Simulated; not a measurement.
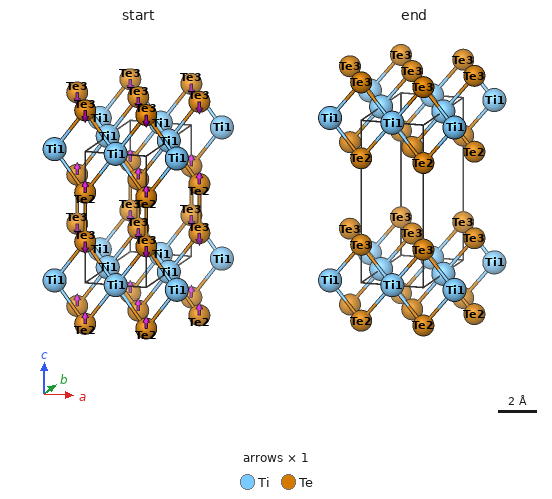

The structure of a crystal of TiTe₂ (a generated structure, set up in Cmmm) (coarse preliminary run) before (left) and after (right) a relaxation, at one scale. The purple arrows give the displacements (the part carried along by the change of the cell is left out), at their true length.

A ball-and-stick model of the conventional cell (2 times the calculation's cell), seen slightly off an axis. Lengths and directions refer to the drawn axes.

The calculation used DFT PBE, scalar-relativistic, plane waves, PAW. Settings: plane-wave cutoff 420 eV; k-point mesh 6 × 6 × 4; occupations gaussian; smearing width 0.1 eV; no spin polarisation; cell and atoms relaxed; force threshold 0.04 eV/Å; at most 70 steps.

What changed between the two?

Answer. The largest moves relative to the cell, 0.70 Å, are those of Te2 and Te3. Te2 goes along +c. Ti stays in place. Cell: a 3.396 → 3.459 Å (+1.9 %), b 7.526 → 6.644 Å (−11.7 %), c 7.117 → 8.804 Å (+23.7 %). Volume +11.2 %. Near-neighbour distances that change, for instance: Te2–Te3 2.660 → 4.691 Å, Ti1–Te2 2.801 → 2.687 Å. Bonds break: Te2–Te3 (2.66 → 4.69 Å). Bond angles that change, for instance: Te2–Ti1–Te2 74.6° → 80.1°, Ti1–Te3–Ti1 74.6° → 80.1°, Te2–Ti1–Te3 105.4° → 99.9°. The space group stays Cmmm (No. 65). After 8 accepted moves (10 points after the start) the energy has fallen by 1.583 eV per cell of the calculation. Largest force component: 4.1 eV/Å at the start, 0.0082 eV/Å at the end. Pressure: 3.35 GPa at the start and 0.10 GPa at the end. The SCF was repeated twice at an unchanged geometry on a basis and grid sized afresh for the cell, which shifted the energy by 15.5 meV per cell of the calculation at most. The run took 49 s on 1 thread of Intel(R) Xeon(R) 6975P-C (Granite Rapids) (shared host), peak memory 0.46 GiB.
